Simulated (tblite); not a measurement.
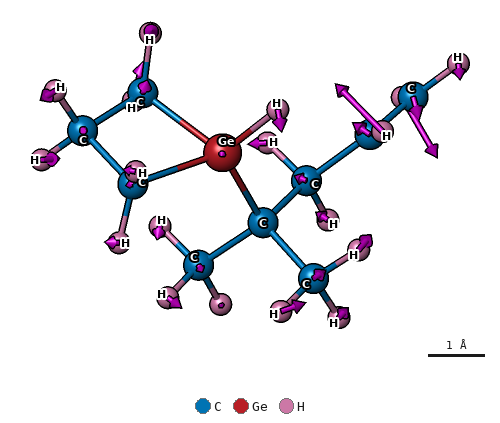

This is a relaxation of C$_{9}$H$_{18}$Ge. The starting structure is drawn; purple arrows show the displacements, at their true length. The two geometries are superimposed by the best rigid fit.

A ball-and-stick model, seen at a tilt.

Computed with tblite 0.8.0, GFN2-xTB geometry optimisation, gas phase. 

### Describe the change and its energy.

The energy falls by 0.601 eV in 143 geometry steps. The largest move after the best rigid fit is that of an H atom, 1.36 Å. Largest moves by element: H 1.36 Å, C 0.47 Å, Ge 0.12 Å. Some distances before and after: C–Ge 1.928 → 2.006 Å, C–Ge 1.975 → 2.045 Å, C–H 1.117 → 1.088 Å, C–C 1.549 → 1.522 Å. Among the angles between lasting bonds that change: Ge–C–H 112.2° → 121.4°, Ge–C–H 112.7° → 120.8°, C–Ge–H 118.2° → 110.9°. Among other motions, torsion angles change about C–C by about 60°, C–C by about 20°, C–C by about 20°.

Timing: the GFN2-xTB geometry optimisation behind this (28 atoms in its input) needed 3.5 s (wall time) on one thread of AMD EPYC, with a peak memory of 0.18 GiB. The host was shared with other jobs, which can slow a run.
